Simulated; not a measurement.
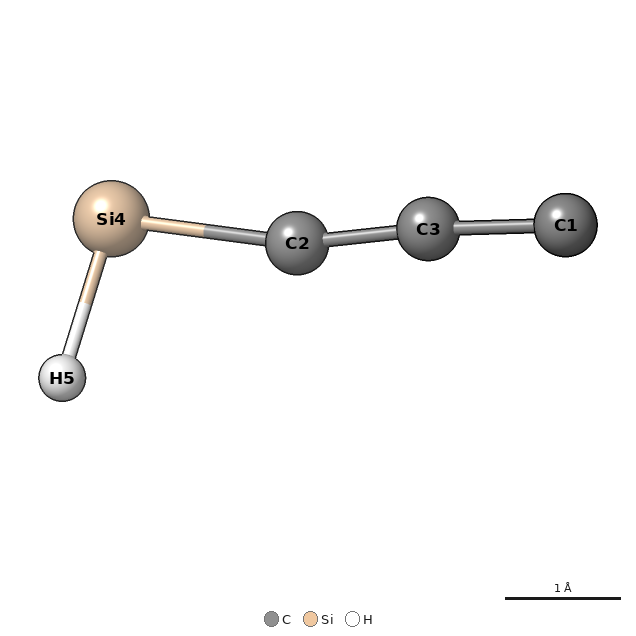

Atoms carry their numbers in the input. Charge +1, singlet. Computed geometry: PBE0-D4/def2-TZVP optimisation. No frequency run is at hand to confirm it as a minimum.

List the bonds and their lengths.

```tsv
bond	length (Å)
C1–C3	1.326
C2–C3	1.255
C2–Si4	1.862
Si4–H5	1.513
```

Time and hardware: the PBE0-D4/def2-TZVP run behind this (5 atoms in its input) took 12 s (wall time) on 2 threads of AMD EPYC 7B13. The host was shared with other jobs. The program was a development build.
